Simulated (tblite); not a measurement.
**Geometry relaxation of C$_{4}$H$_{10}$NSSi (part 1 of 2)**

- system: C$_{4}$H$_{10}$NSSi, multiplicity 2
- method: GFN2-xTB geometry optimisation, gas phase (tblite 0.8.0)

It belongs to a series of runs on one base structure; here: H removed from sp3 C.

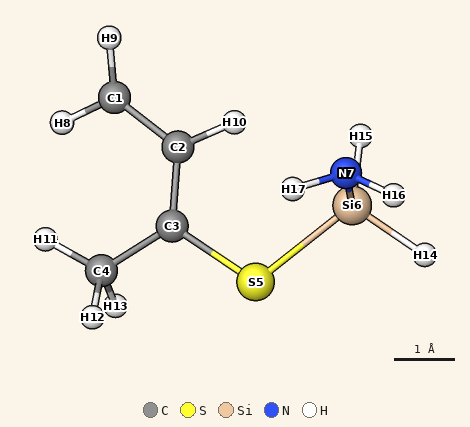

**Figure 1.** The starting structure (ball-and-stick view, seen at a tilt; atoms are numbered from 1 in the order of the input). Bond lengths as drawn: C–C 1.34 to 1.47 Å, C–H 1.07 to 1.14 Å, C–S 1.80 Å, H–N 1.05 Å, H–Si 1.47 to 1.48 Å, N–Si 1.80 Å and S–Si 2.15 Å.

Results in brief:

- outcome: converged
- total energy: −585.8405 eV
- hardware: 1 CPU thread, shared host
- wall time: 0.92 s
- peak memory: 0.17 GiB

The input:
```
{"job": {"kind": "relax", "xc": "GFN2-xTB", "basis": "xTB"}, "charge": 0, "multiplicity": 2}
C     -2.252600     1.280500     0.242200
C     -1.011100     0.647900    -0.090100
C     -0.802900    -0.667100     0.061900
C     -1.833000    -1.603200     0.542300
S      0.806100    -1.347300    -0.373900
Si     2.136500     0.183800    -1.073400
N      3.059600     0.939100     0.270300
H     -3.119300     0.701600     0.501700
H     -2.226100     2.319200     0.592600
H     -0.148400     1.214700    -0.456400
H     -2.656500    -1.199400     1.120300
H     -1.284100    -2.284600     1.276700
H     -2.129500    -2.280800    -0.276100
H      3.159200    -0.501400    -1.895000
H      1.470300     1.235800    -1.856600
H      4.092100     0.741300     0.187900
H      2.732500     0.632100     1.215700
```

The first line tells a small driver script what to run in tblite; the rest is the geometry in Å.

Command:
```bash
OMP_NUM_THREADS=1 python <driver script> task.json out
```

What the program printed:
```
step      E/eV     max force
  0    -584.97497    2.859
  1    -585.29975    0.969
  2    -585.40638    0.928
  3    -585.46316    0.675
  4    -585.52093    0.770
  5    -585.56546    0.508
  6    -585.59539    0.406
  7    -585.61554    0.319
  8    -585.63464    0.438
  9    -585.65409    0.369
 10    -585.66894    0.264
 11    -585.67958    0.266
 12    -585.68752    0.261
 13    -585.69444    0.262
 14    -585.70101    0.191
 15    -585.70544    0.134
 16    -585.70807    0.141
 17    -585.71025    0.128
 18    -585.71212    0.101
 19    -585.71392    0.107
 20    -585.71590    0.139
 21    -585.71820    0.164
 22    -585.72051    0.137
 23    -585.72227    0.084
 24    -585.72333    0.080
 25    -585.72428    0.087
 26    -585.72539    0.101
 27    -585.72683    0.109
 28    -585.72871    0.147
 29    -585.73137    0.174
 30    -585.73449    0.199
 31    -585.73804    0.201
 32    -585.74019    0.245
 33    -585.74267    0.122
 34    -585.74433    0.123
 35    -585.74867    0.269
 36    -585.75089    0.162
 37    -585.75413    0.220
 38    -585.75814    0.167
 39    -585.76095    0.127
 40    -585.76275    0.299
 41    -585.76419    0.112
 42    -585.76545    0.085
 43    -585.76747    0.067
 44    -585.76841    0.074
 45    -585.76951    0.070
 46    -585.77041    0.075
 47    -585.77176    0.088
 48    -585.77341    0.090
 49    -585.77519    0.091
 50    -585.77672    0.085
 51    -585.77813    0.091
 52    -585.77956    0.101
 53    -585.78090    0.087
 54    -585.78181    0.182
 55    -585.78279    0.074
 56    -585.78379    0.082
 57    -585.78589    0.081
 58    -585.78746    0.096
 59    -585.78916    0.095
 60    -585.79050    0.097
 61    -585.79189    0.085
 62    -585.79323    0.078
 63    -585.79439    0.111
 64    -585.79528    0.104
 65    -585.79599    0.090
 66    -585.79691    0.127
 67    -585.79794    0.144
 68    -585.80004    0.197
 69    -585.80304    0.163
 70    -585.80387    0.293
 71    -585.80801    0.197
 72    -585.80840    0.230
 73    -585.81336    0.236
 74    -585.81528    0.106
 75    -585.81655    0.133
 76    -585.81759    0.096
 77    -585.81842    0.068
 78    -585.81934    0.074
 79    -585.82070    0.078
 80    -585.82192    0.064
 81    -585.82254    0.055
 82    -585.82279    0.035
 83    -585.82303    0.047
 84    -585.82336    0.041
 85    -585.82405    0.079
 86    -585.82450    0.115
 87    -585.82491    0.121
 88    -585.82532    0.102
 89    -585.82597    0.063
 90    -585.82690    0.070
 91    -585.82806    0.070
 92    -585.82927    0.091
 93    -585.83037    0.081
 94    -585.83124    0.064
 95    -585.83187    0.056
 96    -585.83225    0.058
 97    -585.83253    0.074
 98    -585.83279    0.051
 99    -585.83322    0.041
100    -585.83359    0.045
101    -585.83410    0.046
102    -585.83445    0.037
103    -585.83477    0.037
104    -585.83507    0.037
105    -585.83537    0.038
106    -585.83564    0.038
107    -585.83585    0.036
108    -585.83604    0.070
109    -585.83628    0.079
110    -585.83670    0.054
111    -585.83707    0.049
112    -585.83739    0.035
113    -585.83759    0.038
114    -585.83771    0.042
115    -585.83779    0.024
116    -585.83786    0.027
117    -585.83798    0.046
118    -585.83812    0.060
119    -585.83838    0.067
120    -585.83875    0.060
121    -585.83917    0.056
122    -585.83950    0.042
123    -585.83971    0.036
124    -585.83986    0.030
125    -585.83995    0.040
126    -585.84004    0.026
127    -585.84011    0.016
128    -585.84018    0.014
129    -585.84022    0.018
130    -585.84027    0.018
131    -585.84029    0.016
132    -585.84033    0.018
133    -585.84037    0.021
134    -585.84042    0.015
135    -585.84046    0.014
136    -585.84048    0.010
137    -585.84050    0.009
```

Trajectory as extended XYZ (Å, eV, eV/Å), 13 of the 138 frames kept, from step=0 to step=137:
```
17
Properties=species:S:1:pos:R:3:forces:R:3 step=0 energy=-584.97497
C    -2.2526    1.2805    0.2422    2.0380   0.0570   0.1650
C    -1.0111    0.6479   -0.0901   -1.6540   2.1980   0.3280
C    -0.8029   -0.6671    0.0619    0.6590  -0.6930  -0.5290
C    -1.8330   -1.6032    0.5423    1.3830  -2.2810   1.0300
S     0.8061   -1.3473   -0.3739   -0.9020  -0.3910   0.2970
Si    2.1365    0.1838   -1.0734    1.4290   0.9950   0.3920
N     3.0596    0.9391    0.2703    0.1260  -1.4470  -0.0880
H    -3.1193    0.7016    0.5017    0.0980   0.0780  -0.0770
H    -2.2261    2.3192    0.5926   -0.1470  -0.5170  -0.6730
H    -0.1484    1.2147   -0.4564   -0.6930   0.3090   0.4490
H    -2.6565   -1.1994    1.1203    0.0340   0.2350  -0.5150
H    -1.2841   -2.2846    1.2767   -0.6620   0.4600  -0.6950
H    -2.1295   -2.2808   -0.2761   -0.2900   0.4010   0.3430
H     3.1592   -0.5014   -1.8950   -0.5020  -0.0210   0.1690
H     1.4703    1.2358   -1.8566    0.1110  -0.2650   0.1750
H     4.0921    0.7413    0.1879   -1.5870   0.4010   0.3120
H     2.7325    0.6321    1.2157    0.5580   0.4810  -1.0830
17
Properties=species:S:1:pos:R:3:forces:R:3 step=11 energy=-585.67958
C    -2.2043    1.3009    0.3380    0.0660  -0.0390  -0.0930
C    -1.0279    0.6952    0.0066    0.0170  -0.0880  -0.0080
C    -0.7603   -0.6744    0.0239   -0.0890  -0.0030   0.0350
C    -1.7459   -1.6847    0.5309    0.0530   0.0340   0.0440
S     0.7838   -1.3714   -0.4256   -0.1270   0.2000  -0.0310
Si    2.1848    0.1728   -1.0832   -0.0940  -0.1080  -0.0940
N     3.0379    0.7862    0.2697   -0.0240  -0.0100  -0.0480
H    -3.1029    0.7518    0.5606    0.0710   0.0930   0.0710
H    -2.2651    2.3756    0.3571   -0.0630  -0.0810  -0.0590
H    -0.2239    1.3567   -0.2987    0.0500  -0.1080   0.1200
H    -2.5575   -1.1697    1.0383   -0.0370  -0.1190  -0.0650
H    -1.2691   -2.3543    1.2448    0.1100  -0.0020   0.0470
H    -2.1546   -2.3289   -0.2545    0.0730   0.2500  -0.0550
H     3.0756   -0.6021   -1.9382   -0.0440   0.0070   0.0140
H     1.4741    1.2146   -1.8247    0.0550  -0.0910   0.0570
H     4.0397    0.8494    0.2294    0.0050   0.0840   0.0690
H     2.7088    0.6945    1.2158   -0.0230  -0.0180  -0.0060
17
Properties=species:S:1:pos:R:3:forces:R:3 step=23 energy=-585.72227
C    -2.1885    1.3275    0.3347   -0.0180  -0.0290  -0.0230
C    -1.0062    0.7142    0.0546    0.0220   0.0350   0.0100
C    -0.7505   -0.6508    0.0943    0.0060  -0.0100  -0.0260
C    -1.7300   -1.6846    0.5409   -0.0170  -0.0520   0.0260
S     0.7504   -1.3623   -0.4478    0.0650   0.0310   0.0240
Si    2.1800    0.1412   -1.1051   -0.0100  -0.0120   0.0530
N     3.0161    0.7301    0.2665   -0.0320  -0.0250   0.0060
H    -3.0679    0.7736    0.6028   -0.0580   0.0140   0.0250
H    -2.2925    2.3946    0.2600    0.0470  -0.0210   0.0290
H    -0.1788    1.3499   -0.2311    0.0540   0.0380  -0.0110
H    -2.5786   -1.2449    1.0531   -0.0120   0.0830   0.0010
H    -1.2448   -2.3854    1.2189    0.0310  -0.0420   0.0000
H    -2.0964   -2.2604   -0.3099   -0.0190  -0.0080  -0.0370
H     3.0501   -0.6545   -1.9559    0.0080  -0.0110  -0.0050
H     1.4837    1.1910   -1.8389   -0.0050  -0.0090  -0.0470
H     3.9944    0.9581    0.2505   -0.0670   0.0400  -0.0080
H     2.6526    0.6746    1.2026    0.0050  -0.0210  -0.0170
17
Properties=species:S:1:pos:R:3:forces:R:3 step=34 energy=-585.74433
C    -2.1628    1.3342    0.3375    0.0090   0.0010   0.0380
C    -0.9788    0.7132    0.0806    0.0580   0.0080   0.0150
C    -0.7183   -0.6514    0.1285   -0.0700  -0.0020  -0.0410
C    -1.7179   -1.6832    0.5320   -0.0530   0.0060  -0.0210
S     0.7885   -1.3689   -0.3781   -0.0480  -0.0530  -0.0020
Si    2.1652    0.1214   -1.1237    0.0780   0.0290  -0.0800
N     2.9762    0.6609    0.2778    0.0540   0.0220  -0.0350
H    -3.0554    0.8036    0.6127    0.0020  -0.0150  -0.0200
H    -2.2403    2.4041    0.2688    0.0050  -0.0150   0.0120
H    -0.1461    1.3502   -0.1898    0.0620   0.0220  -0.0270
H    -2.5548   -1.2392    1.0605   -0.0080   0.0240   0.0260
H    -1.2492   -2.4302    1.1692    0.0220  -0.0290   0.0310
H    -2.0959   -2.2029   -0.3495   -0.0540  -0.0230  -0.0240
H     3.0492   -0.6897   -1.9521   -0.0070   0.0240   0.0250
H     1.4888    1.1377   -1.9346   -0.0050  -0.0810   0.0920
H     3.8544    1.1468    0.2455   -0.0490   0.0650   0.0350
H     2.5904    0.6054    1.2047    0.0040   0.0170  -0.0240
17
Properties=species:S:1:pos:R:3:forces:R:3 step=46 energy=-585.77041
C    -2.1053    1.3376    0.3512    0.0180  -0.0060   0.0380
C    -0.9302    0.7024    0.0858    0.0130   0.0060   0.0350
C    -0.7107   -0.6708    0.1047   -0.0040  -0.0070  -0.0230
C    -1.7407   -1.6742    0.5103    0.0000  -0.0250  -0.0070
S     0.8062   -1.4095   -0.3531   -0.0290  -0.0420  -0.0110
Si    2.1897    0.0731   -1.1287   -0.0430  -0.0190   0.0580
N     2.9786    0.6624    0.2695   -0.0250   0.0360   0.0090
H    -3.0068    0.8047    0.5913   -0.0090   0.0230  -0.0140
H    -2.1669    2.4110    0.3388    0.0170  -0.0320  -0.0260
H    -0.0786    1.3267   -0.1578    0.0170   0.0020  -0.0020
H    -2.5390   -1.2124    1.0839    0.0450   0.0160   0.0370
H    -1.2765   -2.4584    1.1069   -0.0080  -0.0010   0.0160
H    -2.1856   -2.1572   -0.3613    0.0120   0.0220  -0.0680
H     3.0980   -0.7213   -1.9396    0.0150  -0.0170   0.0120
H     1.4465    1.0302   -1.9382   -0.0160   0.0390  -0.0500
H     3.6614    1.4006    0.2493   -0.0280  -0.0270  -0.0220
H     2.5530    0.5671    1.1772    0.0250   0.0350   0.0170
17
Properties=species:S:1:pos:R:3:forces:R:3 step=57 energy=-585.78589
C    -2.0184    1.3322    0.3796   -0.0300   0.0420  -0.0300
C    -0.8562    0.6723    0.1182   -0.0330   0.0460   0.0240
C    -0.6843   -0.7075    0.1125    0.0220   0.0620  -0.0300
C    -1.7589   -1.6707    0.4890    0.0320   0.0100  -0.0250
S     0.7991   -1.4846   -0.3739    0.0450  -0.0110   0.0310
Si    2.1620    0.0288   -1.1123    0.0200   0.0020  -0.0320
N     2.8796    0.7523    0.2605   -0.0660  -0.0040   0.0110
H    -2.9480    0.8232    0.5620    0.0470   0.0180   0.0250
H    -2.0519    2.4074    0.3828    0.0230  -0.0350  -0.0100
H     0.0155    1.2779   -0.1047   -0.0220  -0.0220   0.0440
H    -2.4966   -1.1978    1.1304   -0.0010  -0.0250   0.0230
H    -1.3209   -2.5203    1.0063   -0.0190  -0.0740   0.0270
H    -2.2593   -2.0485   -0.4034   -0.0610  -0.0230  -0.0240
H     3.1331   -0.7592   -1.8550    0.0090  -0.0340  -0.0070
H     1.4184    0.9289   -1.9866   -0.0030   0.0120  -0.0410
H     3.4374    1.5842    0.1890    0.0320   0.0000   0.0440
H     2.5424    0.5933    1.1957    0.0050   0.0370  -0.0320
```

Hardware: one thread of Arm Neoverse V2. The machine was shared with other jobs.
